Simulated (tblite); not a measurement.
# C₂H₉FSi₂: geometry relaxation (part 1 of 4)

C₂H₉FSi₂, SMILES FCC[SiH2][SiH3], computed with GFN2-xTB geometry optimisation, gas phase (tblite 0.8.0).

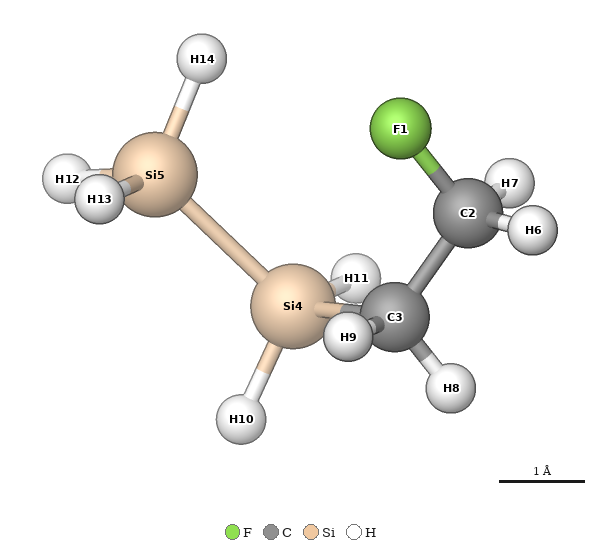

*The input geometry (ball-and-stick view, seen at a tilt; atoms are numbered from 1 in the order of the input).*

## Input
```
{"job": {"kind": "relax", "xc": "GFN2-xTB", "basis": "xTB"}, "charge": 0, "multiplicity": 1}
F     -0.886000     1.835700    -0.287700
C     -1.741000     0.777400    -0.234000
C     -1.003900    -0.463400    -0.734100
Si     0.356300    -1.090300     0.348100
Si     2.109900     0.392100     0.460300
H     -2.605000     1.001300    -0.858100
H     -2.077200     0.668800     0.806300
H     -1.739900    -1.260200    -0.857900
H     -0.594800    -0.248100    -1.728300
H      0.827100    -2.399600    -0.186700
H     -0.192600    -1.371400     1.713100
H      3.247900    -0.215400     1.193900
H      2.574000     0.733800    -0.908400
H      1.724500     1.638700     1.161600
```

The first line tells a small driver script what to run in tblite; the rest is the geometry in Å.

Run on 1 CPU thread, shared host.

Launch command:
```bash
OMP_NUM_THREADS=1 python <driver script> task.json out
```

## Output
```
step      E/eV     max force
  0    -463.67746    1.872
  1    -463.74152    0.670
  2    -463.76023    0.349
  3    -463.76980    0.246
  4    -463.77392    0.193
  5    -463.77748    0.148
  6    -463.78069    0.228
  7    -463.78435    0.239
  8    -463.78758    0.144
  9    -463.79003    0.125
 10    -463.79168    0.098
 11    -463.79290    0.109
 12    -463.79389    0.092
 13    -463.79461    0.063
 14    -463.79509    0.056
 15    -463.79543    0.053
 16    -463.79575    0.047
 17    -463.79618    0.062
 18    -463.79678    0.072
 19    -463.79748    0.078
 20    -463.79803    0.068
 21    -463.79835    0.044
 22    -463.79859    0.045
 23    -463.79886    0.052
 24    -463.79922    0.072
 25    -463.79956    0.060
 26    -463.79979    0.043
 27    -463.79993    0.036
 28    -463.80005    0.036
 29    -463.80020    0.038
 30    -463.80034    0.032
 31    -463.80047    0.032
 32    -463.80058    0.028
 33    -463.80069    0.031
 34    -463.80079    0.023
 35    -463.80086    0.020
 36    -463.80092    0.020
 37    -463.80099    0.024
 38    -463.80108    0.026
 39    -463.80119    0.026
 40    -463.80128    0.024
 41    -463.80134    0.023
 42    -463.80140    0.023
 43    -463.80146    0.022
 44    -463.80154    0.023
 45    -463.80161    0.019
 46    -463.80165    0.017
 47    -463.80169    0.015
 48    -463.80173    0.018
 49    -463.80179    0.019
 50    -463.80185    0.021
 51    -463.80190    0.017
 52    -463.80194    0.015
 53    -463.80197    0.015
 54    -463.80201    0.012
 55    -463.80205    0.011
 56    -463.80207    0.012
 57    -463.80209    0.013
 58    -463.80211    0.015
 59    -463.80216    0.019
 60    -463.80222    0.019
 61    -463.80228    0.017
 62    -463.80231    0.014
 63    -463.80235    0.014
 64    -463.80239    0.017
 65    -463.80246    0.018
 66    -463.80252    0.018
 67    -463.80257    0.016
 68    -463.80264    0.021
 69    -463.80275    0.029
 70    -463.80294    0.037
 71    -463.80314    0.034
 72    -463.80328    0.027
 73    -463.80337    0.024
 74    -463.80345    0.023
 75    -463.80358    0.027
 76    -463.80379    0.044
 77    -463.80401    0.031
 78    -463.80425    0.023
 79    -463.80434    0.024
 80    -463.80439    0.021
 81    -463.80446    0.019
 82    -463.80461    0.028
 83    -463.80476    0.033
 84    -463.80490    0.031
 85    -463.80502    0.037
 86    -463.80515    0.035
 87    -463.80525    0.022
 88    -463.80531    0.014
 89    -463.80533    0.014
 90    -463.80534    0.013
 91    -463.80535    0.009
```

## Trajectory as extended XYZ (Å, eV, eV/Å), 57 of the 92 frames kept, from step=0 to step=91
```
14
Properties=species:S:1:pos:R:3:forces:R:3 step=0 energy=-463.67746
F    -0.8860    1.8357   -0.2877    0.0820   0.4860   0.0720
C    -1.7410    0.7774   -0.2340    0.2010  -0.7280   0.0490
C    -1.0039   -0.4634   -0.7341   -1.1170   0.1200  -0.7420
Si    0.3563   -1.0903    0.3481    1.2110  -0.6580   1.2670
Si    2.1099    0.3921    0.4603    0.1950   0.2880   0.0030
H    -2.6050    1.0013   -0.8581   -0.0950   0.1880  -0.1720
H    -2.0772    0.6688    0.8063    0.1280   0.0090  -0.0650
H    -1.7399   -1.2602   -0.8579   -0.1160   0.0780  -0.1270
H    -0.5948   -0.2481   -1.7283   -0.1960   0.0300   0.0850
H     0.8271   -2.3996   -0.1867   -0.2800   0.2400   0.0650
H    -0.1926   -1.3714    1.7131    0.0040   0.0100  -0.4220
H     3.2479   -0.2154    1.1939   -0.2060   0.1860  -0.1780
H     2.5740    0.7338   -0.9084   -0.0110  -0.0030   0.3420
H     1.7245    1.6387    1.1616    0.2000  -0.2470  -0.1760
14
Properties=species:S:1:pos:R:3:forces:R:3 step=2 energy=-463.76023
F    -0.8860    1.8468   -0.2848   -0.1130   0.0160   0.0670
C    -1.7382    0.7634   -0.2356    0.0140   0.0370  -0.0560
C    -1.0222   -0.4658   -0.7464    0.1950  -0.2510   0.1440
Si    0.3849   -1.1046    0.3784    0.1530   0.0510   0.0940
Si    2.1164    0.4010    0.4605    0.0870   0.0930   0.0060
H    -2.6056    1.0073   -0.8614    0.0490   0.1190  -0.0210
H    -2.0726    0.6683    0.8048    0.1130  -0.0460  -0.0430
H    -1.7479   -1.2610   -0.8633   -0.2420  -0.0820  -0.1420
H    -0.6014   -0.2465   -1.7282   -0.1430   0.0170  -0.0540
H     0.8185   -2.3939   -0.1850   -0.1460  -0.0090   0.0150
H    -0.1936   -1.3721    1.7023   -0.1020  -0.0790  -0.0250
H     3.2421   -0.2091    1.1884   -0.0310   0.1220  -0.0760
H     2.5740    0.7340   -0.8977    0.0400   0.0380   0.1420
H     1.7310    1.6317    1.1564    0.1250  -0.0280  -0.0530
14
Properties=species:S:1:pos:R:3:forces:R:3 step=3 energy=-463.76980
F    -0.8889    1.8496   -0.2825   -0.0850  -0.0380   0.0440
C    -1.7375    0.7616   -0.2376    0.0410   0.0230  -0.0210
C    -1.0207   -0.4729   -0.7451    0.1450  -0.1540   0.1250
Si    0.3949   -1.1063    0.3873   -0.0350   0.1380  -0.1160
Si    2.1201    0.4054    0.4606    0.0150   0.0000   0.0100
H    -2.6044    1.0116   -0.8626    0.0640   0.0680  -0.0130
H    -2.0686    0.6670    0.8034    0.0800  -0.0530  -0.0340
H    -1.7560   -1.2635   -0.8682   -0.1170  -0.0170  -0.0890
H    -0.6064   -0.2457   -1.7296   -0.1110  -0.0370  -0.0030
H     0.8128   -2.3929   -0.1842   -0.0980  -0.0650   0.0070
H    -0.1964   -1.3743    1.6993   -0.1180  -0.0910   0.0720
H     3.2400   -0.2046    1.1852    0.0610   0.0800  -0.0180
H     2.5750    0.7350   -0.8917    0.0710   0.0630   0.0280
H     1.7356    1.6294    1.1539    0.0850   0.0830   0.0100
14
Properties=species:S:1:pos:R:3:forces:R:3 step=5 energy=-463.77748
F    -0.8941    1.8507   -0.2786    0.0300  -0.0250   0.0150
C    -1.7346    0.7588   -0.2398    0.0180  -0.0450   0.0190
C    -1.0170   -0.4836   -0.7409   -0.1010   0.0480  -0.0500
Si    0.4009   -1.1027    0.3901   -0.1350   0.0050  -0.0600
Si    2.1235    0.4089    0.4614   -0.0160   0.0000   0.0140
H    -2.5999    1.0178   -0.8643    0.0650  -0.0150  -0.0070
H    -2.0618    0.6630    0.8009    0.0210  -0.0600   0.0050
H    -1.7666   -1.2651   -0.8758    0.0250   0.0400   0.0000
H    -0.6159   -0.2478   -1.7301   -0.0390  -0.0840   0.0200
H     0.8032   -2.3952   -0.1830   -0.0670  -0.0420   0.0190
H    -0.2044   -1.3805    1.6996   -0.0600  -0.0540   0.0060
H     3.2424   -0.1972    1.1823    0.1170   0.0380   0.0250
H     2.5799    0.7395   -0.8863    0.0820   0.0730  -0.0420
H     1.7437    1.6327    1.1527    0.0600   0.1210   0.0350
14
Properties=species:S:1:pos:R:3:forces:R:3 step=6 energy=-463.78069
F    -0.8959    1.8503   -0.2764    0.0850  -0.0170   0.0080
C    -1.7328    0.7567   -0.2403   -0.0050  -0.0360   0.0310
C    -1.0173   -0.4874   -0.7399   -0.1700   0.1060  -0.1080
Si    0.3996   -1.1005    0.3892   -0.1140  -0.0740   0.0200
Si    2.1245    0.4104    0.4621   -0.0100   0.0230   0.0120
H    -2.5961    1.0203   -0.8652    0.0400  -0.0420  -0.0070
H    -2.0581    0.6596    0.7999   -0.0090  -0.0610   0.0300
H    -1.7708   -1.2648   -0.8793    0.0400   0.0300   0.0350
H    -0.6213   -0.2510   -1.7298    0.0040  -0.0800  -0.0140
H     0.7971   -2.3974   -0.1820   -0.0610  -0.0120   0.0270
H    -0.2097   -1.3848    1.7002   -0.0280  -0.0280  -0.0490
H     3.2467   -0.1928    1.1816    0.1010   0.0330   0.0230
H     2.5843    0.7435   -0.8851    0.0680   0.0640  -0.0290
H     1.7490    1.6375    1.1532    0.0580   0.0940   0.0230
14
Properties=species:S:1:pos:R:3:forces:R:3 step=8 energy=-463.78758
F    -0.8945    1.8475   -0.2708    0.1380  -0.0340   0.0130
C    -1.7298    0.7523   -0.2399   -0.0360   0.0450   0.0280
C    -1.0249   -0.4912   -0.7423   -0.0790   0.0740  -0.0950
Si    0.3904   -1.0992    0.3879    0.0020  -0.0900   0.0840
Si    2.1266    0.4152    0.4644    0.0060   0.0330   0.0050
H    -2.5859    1.0234   -0.8675   -0.0550  -0.0400  -0.0010
H    -2.0507    0.6482    0.7997   -0.0610  -0.0370   0.0510
H    -1.7796   -1.2637   -0.8849   -0.0160  -0.0260   0.0750
H    -0.6325   -0.2624   -1.7318    0.0680  -0.0270  -0.1070
H     0.7795   -2.4032   -0.1781   -0.0410   0.0230   0.0250
H    -0.2234   -1.3961    1.6984    0.0000   0.0150  -0.0930
H     3.2615   -0.1804    1.1810    0.0070   0.0420  -0.0130
H     2.5980    0.7560   -0.8830    0.0130   0.0250   0.0440
H     1.7646    1.6531    1.1551    0.0540  -0.0030  -0.0170
14
Properties=species:S:1:pos:R:3:forces:R:3 step=10 energy=-463.79168
F    -0.8856    1.8428   -0.2663    0.0680  -0.0630   0.0310
C    -1.7297    0.7526   -0.2382   -0.0030   0.0250  -0.0130
C    -1.0321   -0.4902   -0.7484    0.0780  -0.0370  -0.0030
Si    0.3841   -1.1017    0.3896    0.0490   0.0500  -0.0310
Si    2.1279    0.4194    0.4662   -0.0050  -0.0100   0.0020
H    -2.5833    1.0232   -0.8687   -0.0710   0.0190   0.0280
H    -2.0500    0.6392    0.8022   -0.0490   0.0060  -0.0070
H    -1.7860   -1.2644   -0.8837   -0.0300  -0.0150   0.0610
H    -0.6356   -0.2711   -1.7393    0.0260   0.0040  -0.0660
H     0.7664   -2.4061   -0.1744   -0.0140  -0.0060   0.0040
H    -0.2325   -1.4024    1.6929   -0.0280   0.0170  -0.0210
H     3.2711   -0.1702    1.1799   -0.0400   0.0380  -0.0250
H     2.6072    0.7654   -0.8791   -0.0170   0.0040   0.0600
H     1.7775    1.6628    1.1555    0.0340  -0.0320  -0.0220
14
Properties=species:S:1:pos:R:3:forces:R:3 step=11 energy=-463.79290
F    -0.8807    1.8399   -0.2643    0.0270  -0.0640   0.0340
C    -1.7300    0.7534   -0.2378    0.0140  -0.0170  -0.0280
C    -1.0329   -0.4902   -0.7509    0.0780  -0.0480   0.0170
Si    0.3838   -1.1018    0.3899    0.0370   0.0780  -0.0670
Si    2.1281    0.4204    0.4667   -0.0140  -0.0220   0.0030
H    -2.5847    1.0234   -0.8683   -0.0380   0.0390   0.0420
H    -2.0514    0.6368    0.8030   -0.0300   0.0180  -0.0400
H    -1.7883   -1.2649   -0.8813   -0.0050   0.0050   0.0480
H    -0.6353   -0.2735   -1.7435   -0.0070   0.0010  -0.0180
H     0.7625   -2.4068   -0.1731   -0.0030  -0.0150  -0.0020
H    -0.2355   -1.4035    1.6903   -0.0330   0.0180   0.0010
H     3.2726   -0.1664    1.1790   -0.0320   0.0240  -0.0150
H     2.6092    0.7680   -0.8764   -0.0170   0.0030   0.0380
H     1.7819    1.6646    1.1549    0.0210  -0.0200  -0.0110
14
Properties=species:S:1:pos:R:3:forces:R:3 step=13 energy=-463.79461
F    -0.8726    1.8327   -0.2597   -0.0110  -0.0350   0.0230
C    -1.7294    0.7525   -0.2389    0.0190  -0.0510  -0.0210
C    -1.0314   -0.4919   -0.7541   -0.0030  -0.0080   0.0090
Si    0.3852   -1.0988    0.3876   -0.0040   0.0190  -0.0360
Si    2.1276    0.4209    0.4676   -0.0110  -0.0070   0.0020
H    -2.5879    1.0259   -0.8653    0.0320   0.0430   0.0340
H    -2.0547    0.6344    0.8015    0.0000   0.0080  -0.0560
H    -1.7911   -1.2653   -0.8755    0.0360   0.0090   0.0210
H    -0.6357   -0.2769   -1.7495   -0.0440  -0.0130   0.0340
H     0.7569   -2.4083   -0.1715    0.0110  -0.0030  -0.0030
H    -0.2412   -1.4037    1.6861   -0.0130   0.0340  -0.0170
H     3.2734   -0.1600    1.1771    0.0010  -0.0090   0.0120
H     2.6112    0.7720   -0.8710   -0.0090   0.0060  -0.0130
H     1.7892    1.6661    1.1538   -0.0030   0.0080   0.0120
14
Properties=species:S:1:pos:R:3:forces:R:3 step=15 energy=-463.79543
F    -0.8691    1.8272   -0.2559    0.0120   0.0020   0.0110
C    -1.7282    0.7495   -0.2405    0.0010   0.0000   0.0070
C    -1.0308   -0.4935   -0.7549   -0.0330   0.0070  -0.0040
Si    0.3856   -1.0965    0.3846   -0.0040  -0.0330   0.0150
Si    2.1270    0.4211    0.4682    0.0090   0.0170  -0.0010
H    -2.5874    1.0298   -0.8622    0.0350   0.0270  -0.0100
H    -2.0563    0.6333    0.7978   -0.0020  -0.0210  -0.0020
H    -1.7908   -1.2654   -0.8716    0.0140  -0.0320   0.0070
H    -0.6388   -0.2795   -1.7509   -0.0310  -0.0120   0.0020
H     0.7546   -2.4092   -0.1709    0.0140   0.0100  -0.0030
H    -0.2450   -1.4017    1.6828    0.0010   0.0420  -0.0320
H     3.2740   -0.1574    1.1769    0.0040  -0.0210   0.0170
H     2.6118    0.7745   -0.8691   -0.0080   0.0050  -0.0230
H     1.7927    1.6675    1.1539   -0.0120   0.0080   0.0150
14
Properties=species:S:1:pos:R:3:forces:R:3 step=16 energy=-463.79575
F    -0.8676    1.8249   -0.2541    0.0250   0.0140   0.0090
C    -1.7276    0.7482   -0.2411   -0.0060   0.0270   0.0180
C    -1.0313   -0.4941   -0.7552   -0.0230  -0.0010  -0.0030
Si    0.3855   -1.0963    0.3835    0.0070  -0.0260   0.0170
Si    2.1269    0.4216    0.4684    0.0150   0.0190  -0.0020
H    -2.5861    1.0322   -0.8611    0.0230   0.0200  -0.0310
H    -2.0569    0.6322    0.7961   -0.0070  -0.0290   0.0270
H    -1.7902   -1.2663   -0.8699   -0.0050  -0.0470   0.0030
H    -0.6411   -0.2809   -1.7513   -0.0200  -0.0090  -0.0190
H     0.7540   -2.4093   -0.1707    0.0160   0.0070  -0.0050
H    -0.2466   -1.3997    1.6807   -0.0010   0.0380  -0.0210
H     3.2744   -0.1569    1.1774   -0.0030  -0.0190   0.0120
H     2.6119    0.7756   -0.8690   -0.0100   0.0020  -0.0170
H     1.7938    1.6684    1.1545   -0.0130   0.0030   0.0130
14
Properties=species:S:1:pos:R:3:forces:R:3 step=18 energy=-463.79678
F    -0.8604    1.8185   -0.2473    0.0370   0.0200   0.0160
C    -1.7260    0.7462   -0.2415   -0.0090   0.0520   0.0270
C    -1.0340   -0.4963   -0.7563    0.0140  -0.0260  -0.0010
Si    0.3861   -1.0964    0.3804    0.0310   0.0360  -0.0170
Si    2.1278    0.4241    0.4690    0.0180   0.0090  -0.0030
H    -2.5806    1.0414   -0.8601    0.0000   0.0030  -0.0630
H    -2.0596    0.6270    0.7928   -0.0100  -0.0280   0.0660
H    -1.7889   -1.2725   -0.8638   -0.0410  -0.0440  -0.0040
H    -0.6495   -0.2861   -1.7541   -0.0030  -0.0060  -0.0480
H     0.7537   -2.4096   -0.1707    0.0210  -0.0100  -0.0100
H    -0.2519   -1.3908    1.6731   -0.0140   0.0150   0.0330
H     3.2751   -0.1566    1.1794   -0.0210  -0.0090  -0.0040
H     2.6111    0.7794   -0.8698   -0.0110  -0.0020   0.0020
H     1.7963    1.6712    1.1572   -0.0120  -0.0120   0.0060
14
Properties=species:S:1:pos:R:3:forces:R:3 step=20 energy=-463.79803
F    -0.8482    1.8109   -0.2366    0.0090  -0.0100   0.0320
C    -1.7244    0.7458   -0.2404    0.0010   0.0030   0.0090
C    -1.0376   -0.5005   -0.7584    0.0150  -0.0140  -0.0090
Si    0.3893   -1.0944    0.3753    0.0110   0.0600  -0.0300
Si    2.1300    0.4282    0.4695    0.0030  -0.0040  -0.0040
H    -2.5726    1.0542   -0.8627    0.0140  -0.0190  -0.0410
H    -2.0641    0.6185    0.7921    0.0040   0.0060   0.0280
H    -1.7889   -1.2833   -0.8554   -0.0350   0.0200  -0.0030
H    -0.6615   -0.2936   -1.7607   -0.0060  -0.0130  -0.0280
H     0.7554   -2.4102   -0.1714    0.0200  -0.0030  -0.0020
H    -0.2597   -1.3767    1.6646   -0.0020  -0.0040   0.0530
H     3.2742   -0.1574    1.1821   -0.0220   0.0000  -0.0160
H     2.6090    0.7843   -0.8709   -0.0020  -0.0010   0.0130
H     1.7984    1.6737    1.1612   -0.0090  -0.0200   0.0000
14
Properties=species:S:1:pos:R:3:forces:R:3 step=21 energy=-463.79835
F    -0.8455    1.8094   -0.2337   -0.0020  -0.0200   0.0340
C    -1.7241    0.7460   -0.2398    0.0060  -0.0200  -0.0010
C    -1.0382   -0.5016   -0.7591    0.0010   0.0010  -0.0110
Si    0.3904   -1.0928    0.3737   -0.0090   0.0310  -0.0120
Si    2.1307    0.4291    0.4695   -0.0060  -0.0030  -0.0050
H    -2.5704    1.0565   -0.8646    0.0240  -0.0220  -0.0200
H    -2.0649    0.6168    0.7930    0.0080   0.0150  -0.0010
H    -1.7897   -1.2855   -0.8538   -0.0230   0.0380  -0.0010
H    -0.6641   -0.2954   -1.7627   -0.0110  -0.0150  -0.0130
H     0.7566   -2.4102   -0.1717    0.0150   0.0130   0.0060
H    -0.2611   -1.3735    1.6641    0.0140  -0.0020   0.0290
H     3.2733   -0.1579    1.1823   -0.0140  -0.0020  -0.0140
H     2.6082    0.7850   -0.8711    0.0040   0.0030   0.0080
H     1.7982    1.6735    1.1622   -0.0070  -0.0160   0.0010
14
Properties=species:S:1:pos:R:3:forces:R:3 step=23 energy=-463.79886
F    -0.8427    1.8070   -0.2285   -0.0030  -0.0160   0.0250
C    -1.7235    0.7454   -0.2391    0.0120  -0.0230  -0.0120
C    -1.0389   -0.5028   -0.7604   -0.0150   0.0110  -0.0070
Si    0.3910   -1.0895    0.3718   -0.0290  -0.0330   0.0280
Si    2.1310    0.4299    0.4690   -0.0170  -0.0010  -0.0060
H    -2.5665    1.0571   -0.8684    0.0240  -0.0160   0.0090
H    -2.0653    0.6159    0.7941    0.0010   0.0090  -0.0350
H    -1.7923   -1.2853   -0.8525   -0.0110   0.0360   0.0010
H    -0.6676   -0.2981   -1.7658   -0.0140  -0.0110   0.0040
H     0.7592   -2.4091   -0.1717    0.0070   0.0370   0.0160
H    -0.2612   -1.3701    1.6656    0.0360   0.0080  -0.0190
H     3.2714   -0.1590    1.1817    0.0040  -0.0080  -0.0060
H     2.6076    0.7859   -0.8709    0.0120   0.0090  -0.0040
H     1.7971    1.6722    1.1633   -0.0060  -0.0020   0.0060
14
Properties=species:S:1:pos:R:3:forces:R:3 step=24 energy=-463.79922
F    -0.8399    1.8038   -0.2230    0.0050  -0.0040   0.0140
C    -1.7226    0.7441   -0.2389    0.0130  -0.0070  -0.0130
C    -1.0398   -0.5037   -0.7618   -0.0150   0.0060  -0.0010
Si    0.3906   -1.0875    0.3705   -0.0270  -0.0540   0.0400
Si    2.1309    0.4307    0.4686   -0.0200  -0.0010  -0.0060
H    -2.5624    1.0579   -0.8710    0.0140  -0.0060   0.0170
H    -2.0658    0.6149    0.7938   -0.0110  -0.0040  -0.0410
H    -1.7949   -1.2845   -0.8509   -0.0120   0.0200   0.0010
H    -0.6714   -0.3012   -1.7687   -0.0100  -0.0060   0.0090
H     0.7611   -2.4073   -0.1711    0.0030   0.0380   0.0170
H    -0.2610   -1.3668    1.6658    0.0400   0.0090  -0.0320
H     3.2701   -0.1596    1.1811    0.0090  -0.0100  -0.0030
H     2.6077    0.7874   -0.8706    0.0150   0.0120  -0.0090
H     1.7967    1.6715    1.1644   -0.0060   0.0060   0.0080
14
Properties=species:S:1:pos:R:3:forces:R:3 step=26 energy=-463.79979
F    -0.8322    1.7965   -0.2108    0.0180   0.0170  -0.0060
C    -1.7198    0.7415   -0.2393    0.0100   0.0230  -0.0070
C    -1.0421   -0.5063   -0.7644   -0.0020  -0.0100   0.0100
Si    0.3892   -1.0854    0.3687   -0.0010  -0.0210   0.0130
Si    2.1298    0.4324    0.4677   -0.0110  -0.0020  -0.0040
H    -2.5536    1.0614   -0.8748   -0.0080   0.0140   0.0080
H    -2.0683    0.6113    0.7908   -0.0280  -0.0230  -0.0240
H    -1.8003   -1.2840   -0.8464   -0.0200  -0.0080  -0.0020
H    -0.6805   -0.3082   -1.7744    0.0050   0.0000   0.0110
H     0.7644   -2.4031   -0.1693    0.0060   0.0040   0.0070
H    -0.2606   -1.3587    1.6634    0.0210  -0.0040   0.0000
H     3.2684   -0.1609    1.1800    0.0030  -0.0060  -0.0090
H     2.6084    0.7917   -0.8705    0.0110   0.0110  -0.0030
H     1.7964    1.6712    1.1675   -0.0040   0.0060   0.0060
```

Time and hardware: the GFN2-xTB geometry optimisation behind this (14 atoms in its input) took 0.49 s of wall time on one thread of Arm Neoverse V1, with a peak memory of 0.18 GiB. The machine was shared with other jobs.
